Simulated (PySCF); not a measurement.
## Electronic structure of C$_{6}$H$_{7}$OSi (doublet) in real space

```xyz
15

O    -3.1066    0.0546    0.1214
C    -1.7435    0.0299    0.0586
C    -1.0573    1.2430    0.0579
C     0.3159    1.2568   -0.0111
C     1.0623    0.0688   -0.0744
Si    2.8957    0.1023   -0.2320
C     0.3498   -1.1388   -0.0719
C    -1.0262   -1.1608   -0.0040
H    -3.4458   -0.8481    0.1094
H    -1.6262    2.1582    0.1113
H     0.8339    2.2056   -0.0115
H     3.6277   -1.1313   -0.0161
H     3.5826    1.3466    0.0565
H     0.8906   -2.0737   -0.1177
H    -1.5575   -2.1050    0.0018
```

Geometry: GFN2-xTB.

These are results of PySCF, UKS B3LYP, pcH-1 on C H O Si, non-relativistic, mean-field spin-orbit, GIAO, not measurements.

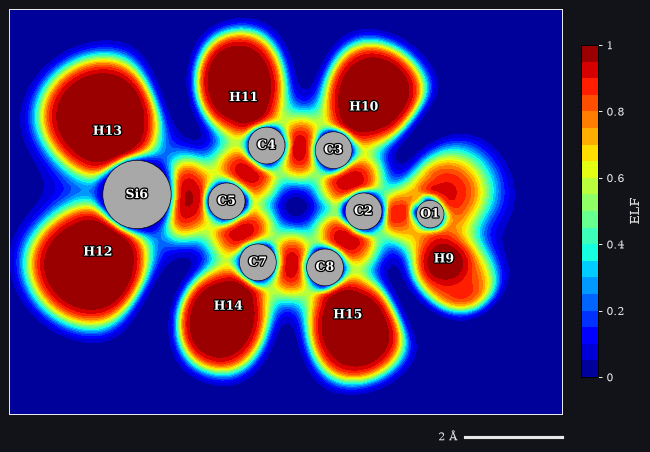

Figure 1. Electron localisation function on the plane of atoms O1, C2 and C3. Grey discs cover the atomic cores.

**What do the fields say about this system?**

The plane passes through O, C, Si and H nuclei.
C–O (1.36 Å): the ELF peaks at about 0.90 between the atoms, as expected for a shared but strongly polarised pair.
C–C (1.37 Å): the ELF peaks at about 0.95 between the atoms: localised, covalent bonding.
C–Si (1.84 Å): the ELF peaks at about 0.95 between the atoms, as expected for localised, covalent bonding.
O–H (0.96 Å): the ELF climbs to about 1 towards the hydrogen, as it does in any bond to H: a covalent bond by its length.
C–H (1.08 Å): the ELF climbs to about 1 towards the hydrogen: a covalent bond by its length.
The ELF also peaks beside O1, away from the bonds: non-bonding electrons, paired or unpaired.

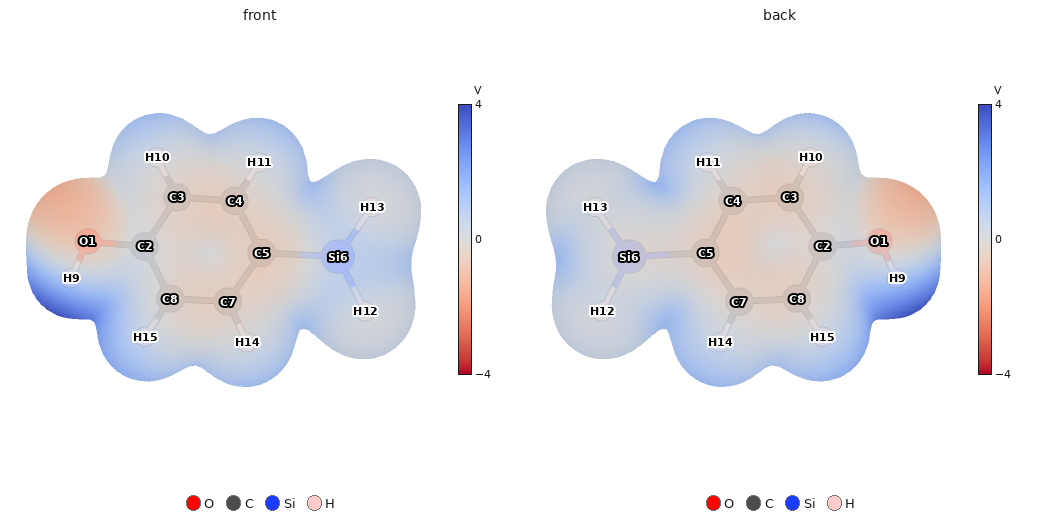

Figure 2. The electrostatic potential painted on the density surface at 0.004 e/bohr³, seen from the front and from behind; red is negative and blue positive.

**Which sites attract a positive test charge, and which a negative one?**

A positive charge is drawn to the negative regions and a negative charge to the positive ones. The most negative region (about −1.3 V) lies over O1, the most positive (about +3.7 V) over H9. O1 is a likely acceptor of a hydrogen bond.

Time and hardware: the PySCF run behind this (15 atoms in its input) took 84 s of wall time on one thread of Arm Neoverse V1, with a peak memory of 0.96 GiB. The host was shared with other jobs.
